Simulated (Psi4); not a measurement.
Run report: ZrO, single-point calculation

- system: ZrO
- method: MP2/def2-SVPD, RHF, core potentials def2 (Psi4 1.11)

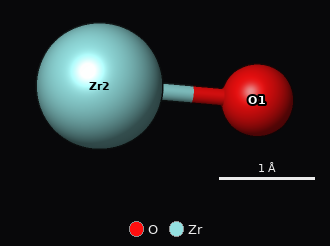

Figure 1. The structure (ball-and-stick view, seen at a tilt; atoms are numbered from 1 in the order of the input). Sticks mark near contacts.

Input (input.in):
```
memory 1600 MB

molecule {
  0 1
  O      0.000000     0.000000     0.000000
  Zr     0.000000     0.000000     1.711600
  units angstrom
  symmetry c1
}

set globals {
  basis def2-SVPD
  reference rhf
  scf_type df
  num_frozen_docc 1
  scf_initial_accelerator none
}

energy('mp2')
```

Run on 1 thread of Intel Xeon (Granite Rapids), 16 GiB of memory available, shared host.

Launch command:
```bash
psi4 -i input.in -o input.out -n 1
```

Log:
```
Psi4 1.11 release

   => Loading Basis Set <=

    Name: DEF2-SVPD
    Role: ORBITAL
    Keyword: BASIS

    !!!  WARNING: ECP capability is in beta. Please check occupations closely.  !!!

         ---------------------------------------------------------
                                   SCF
                              RHF Reference
                        1 Threads,   1525 MiB Core
         ---------------------------------------------------------

  ==> Geometry <==

    Molecular point group: c1
    Full point group: C_inf_v

    Geometry (in Angstrom), charge = 0, multiplicity = 1:

       Center              X                  Y                   Z               Mass
    ------------   -----------------  -----------------  -----------------  -----------------
         O            0.000000000000     0.000000000000    -1.453082567658    15.994914619570
         ZR           0.000000000000     0.000000000000     0.258517432342    89.904697700000

  Running in c1 symmetry.

  Rotational constants: A = ************  B =      0.42376  C =      0.42376 [cm^-1]
  Rotational constants: A = ************  B =  12704.06487  C =  12704.06487 [MHz]
  Nuclear repulsion =   29.680423127085774

  Charge       = 0
  Multiplicity = 1
  Electrons    = 20
  Nalpha       = 10
  Nbeta        = 10

  ==> Algorithm <==

  SCF Algorithm Type is DF.
  DIIS enabled.
  MOM disabled.
  Fractional occupation disabled.
  Guess Type is SAD.
  Energy threshold   = 1.00e-08
  Density threshold  = 1.00e-08
  Integral threshold = 1.00e-12

  ==> Primary Basis <==

  Basis Set: DEF2-SVPD
    Blend: DEF2-SVPD
    Number of shells: 21
    Number of basis functions: 57
    Number of Cartesian functions: 64
    Spherical Harmonics?: true
    Max angular momentum: 3

  Core potential: DEF2-SVPD
    Number of shells: 4
    Number of ECP primitives: 14
    Number of ECP core electrons: 28
    Max angular momentum: 3

   => Loading Basis Set <=

    Name: (DEF2-SVPD AUX)
    Role: JKFIT
    Keyword: DF_BASIS_SCF

  ==> Integral Setup <==

  DFHelper Memory: AOs need 0.010 GiB; user supplied 1.118 GiB.
  SCF_SUBTYPE=INCORE selected. In-core MEM_DF algorithm will be used.
  Using in-core AOs.

  ==> MemDFJK: Density-Fitted J/K Matrices <==

    J tasked:                   Yes
    K tasked:                   Yes
    wK tasked:                   No
    Memory [MiB]:              1144
    Algorithm:                 Core
    Schwarz Cutoff:           1E-12
    Mask sparsity (%):       0.0000
    Fitting Condition:        1E-10

   => Auxiliary Basis Set <=

  Basis Set: (DEF2-SVPD AUX)
    Blend: DEF2-UNIVERSAL-JKFIT
    Number of shells: 74
    Number of basis functions: 332
    Number of Cartesian functions: 477
    Spherical Harmonics?: true
    Max angular momentum: 6

  Minimum eigenvalue in the overlap matrix is 1.1431926718E-03.
  Reciprocal condition number of the overlap matrix is 2.5200084679E-04.
    Using symmetric orthogonalization.

  ==> Pre-Iterations <==

  SCF Guess: Superposition of Atomic Densities via on-the-fly atomic UHF (no occupation information).

   -------------------------
    Irrep   Nso     Nmo
   -------------------------
     A         57      57
   -------------------------
    Total      57      57
   -------------------------

  ==> Iterations <==

                           Total Energy        Delta E     RMS |[F,P]|

   @DF-RHF iter SAD:  -120.67450285545317   -1.20675e+02   0.00000e+00
   @DF-RHF iter   1:  -120.85104925332240   -1.76546e-01   1.38540e-02 DIIS
   @DF-RHF iter   2:  -120.24813774847028    6.02912e-01   2.55506e-02 DIIS
   @DF-RHF iter   3:  -121.22048883284938   -9.72351e-01   1.94144e-03 DIIS
   @DF-RHF iter   4:  -121.25127699311425   -3.07882e-02   1.14807e-03 DIIS
   @DF-RHF iter   5:  -121.26915544095692   -1.78784e-02   7.90893e-04 DIIS
   @DF-RHF iter   6:  -121.27957648510689   -1.04210e-02   3.61447e-04 DIIS
   @DF-RHF iter   7:  -121.28236762550203   -2.79114e-03   2.51655e-04 DIIS
   @DF-RHF iter   8:  -121.28411897267678   -1.75135e-03   1.79962e-04 DIIS
   @DF-RHF iter   9:  -121.28577766313363   -1.65869e-03   1.09171e-04 DIIS
   @DF-RHF iter  10:  -121.28598492192475   -2.07259e-04   3.81387e-05 DIIS
   @DF-RHF iter  11:  -121.28602741598510   -4.24941e-05   1.33722e-05 DIIS
   @DF-RHF iter  12:  -121.28602981755411   -2.40157e-06   7.63373e-06 DIIS
   @DF-RHF iter  13:  -121.28603005353492   -2.35981e-07   1.96325e-06 DIIS
   @DF-RHF iter  14:  -121.28603007614367   -2.26088e-08   7.26972e-07 DIIS
   @DF-RHF iter  15:  -121.28603008093168   -4.78801e-09   3.37545e-07 DIIS
   @DF-RHF iter  16:  -121.28603008155389   -6.22208e-10   1.71312e-07 DIIS
   @DF-RHF iter  17:  -121.28603008169938   -1.45491e-10   7.15533e-08 DIIS
   @DF-RHF iter  18:  -121.28603008175803   -5.86482e-11   4.23486e-08 DIIS
   @DF-RHF iter  19:  -121.28603008178081   -2.27800e-11   9.20966e-09 DIIS
  Energy and wave function converged.

  ==> Post-Iterations <==

    Orbital Energies [Eh]
    ---------------------

    Doubly Occupied:

       1A    -20.552919     2A     -2.633261     3A     -1.659975
       4A     -1.594697     5A     -1.594697     6A     -1.148476
       7A     -0.509353     8A     -0.498808     9A     -0.498808
      10A     -0.247989

    Virtual:

      11A      0.011744    12A      0.011744    13A      0.029769
      14A      0.029769    15A      0.033791    16A      0.090453
      17A      0.103566    18A      0.103566    19A      0.122440
      20A      0.178485    21A      0.178485    22A      0.230155
      23A      0.247378    24A      0.247378    25A      0.308472
      26A      0.308472    27A      0.318641    28A      0.353342
      29A      0.353342    30A      0.365382    31A      0.447640
      32A      0.601829    33A      0.601829    34A      0.632676
      35A      0.632676    36A      0.692919    37A      0.826732
      38A      0.826732    39A      0.867205    40A      1.041761
      41A      1.041761    42A      1.142419    43A      1.142419
      44A      1.219712    45A      1.219712    46A      1.277491
      47A      1.537498    48A      1.537498    49A      1.567460
      50A      1.713668    51A      2.083221    52A      3.187591
      53A      3.187591    54A      3.297422    55A      3.297422
      56A      3.473125    57A     33.691521

    Final Occupation by Irrep:
              A
    DOCC [    10 ]
    NA   [    10 ]
    NB   [    10 ]

  @DF-RHF Final Energy:  -121.28603008178081

   => Energetics <=

    Nuclear Repulsion Energy =             29.6804231270857741
    One-Electron Energy =                -240.0549402535515355
    Two-Electron Energy =                  89.0884870446849675
    Total Energy =                       -121.2860300817808081

Computation Completed

Properties will be evaluated at   0.000000,   0.000000,   0.000000 [a0]

Properties computed using the SCF density matrix

 Multipole Moments:

 ------------------------------------------------------------------------------------
     Multipole            Electronic (a.u.)      Nuclear  (a.u.)        Total (a.u.)
 ------------------------------------------------------------------------------------

 L = 1.  Multiply by 2.5417464519 to convert [e a0] to [Debye]
 Dipole X            :         -0.0000017            0.0000000           -0.0000017
 Dipole Y            :          0.0000001            0.0000000            0.0000001
 Dipole Z            :         17.3148636          -16.1050990            1.2097647
 Magnitude           :                                                    1.2097647

 ------------------------------------------------------------------------------------

	total time  =          0 seconds =       0.00 minutes

  //>>>>>>>>>>>>>>>>>>>>>>>>>>>>>>>>>>>//
  //               DFMP2               //
  //<<<<<<<<<<<<<<<<<<<<<<<<<<<<<<<<<<<//

   => Loading Basis Set <=

    Name: (DEF2-SVPD AUX)
    Role: RIFIT
    Keyword: DF_BASIS_MP2

	 --------------------------------------------------------
	                          DF-MP2
	      2nd-Order Density-Fitted Moller-Plesset Theory
	              RMP2 Wavefunction,   1 Threads

	 --------------------------------------------------------

   => Auxiliary Basis Set <=

  Basis Set: (DEF2-SVPD AUX)
    Blend: DEF2-SVPD-RI
    Number of shells: 53
    Number of basis functions: 205
    Number of Cartesian functions: 266
    Spherical Harmonics?: true
    Max angular momentum: 5

	 --------------------------------------------------------
	                 NBF =    57, NAUX =   205
	 --------------------------------------------------------
	   CLASS    FOCC     OCC    AOCC    AVIR     VIR    FVIR
	   PAIRS       1      10       9      47      47       0
	 --------------------------------------------------------

	-----------------------------------------------------------
	 ==================> DF-MP2 Energies <====================
	-----------------------------------------------------------
	 Reference Energy          =    -121.2860300817808081 [Eh]
	 Singles Energy            =      -0.0000000000000000 [Eh]
	 Same-Spin Energy          =      -0.1407946507407513 [Eh]
	 Opposite-Spin Energy      =      -0.3247857762594933 [Eh]
	 Correlation Energy        =      -0.4655804270002447 [Eh]
	 Total Energy              =    -121.7516105087810558 [Eh]
	-----------------------------------------------------------
	 ================> DF-SCS-MP2 Energies <==================
	-----------------------------------------------------------
	 SCS Same-Spin Scale       =       0.3333333333333333 [-]
	 SCS Opposite-Spin Scale   =       1.2000000000000000 [-]
	 SCS Same-Spin Energy      =      -0.0469315502469171 [Eh]
	 SCS Opposite-Spin Energy  =      -0.3897429315113920 [Eh]
	 SCS Correlation Energy    =      -0.4366744817583091 [Eh]
	 SCS Total Energy          =    -121.7227045635391107 [Eh]
	-----------------------------------------------------------

	total time  =          0 seconds =       0.00 minutes

    Psi4 run time: 0:00:00.51
```

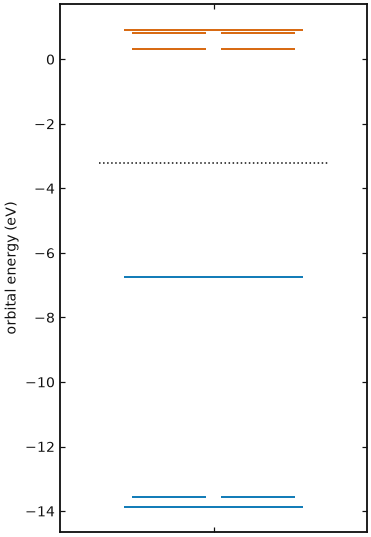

Figure 2. Orbital energies near the frontier (SCF reference); the dotted line parts filled from empty levels, and levels within 0.02 eV of each other stand side by side. Highest filled −6.75 eV, lowest empty 0.32 eV, 7.07 eV apart.

Summary:

| quantity | value |
| --- | --- |
| outcome | converged |
| total energy | −121.751611 hartree |
| SCF energy | −121.286030 hartree |
| MP2 energy | −121.751611 hartree |
| correlation energy | −0.465580 hartree |
| basis functions | 57 |
| HOMO of the SCF reference | −6.75 eV |
| LUMO of the SCF reference | 0.32 eV |
| wall time | 1.2 s |
| peak memory | 0.17 GiB |
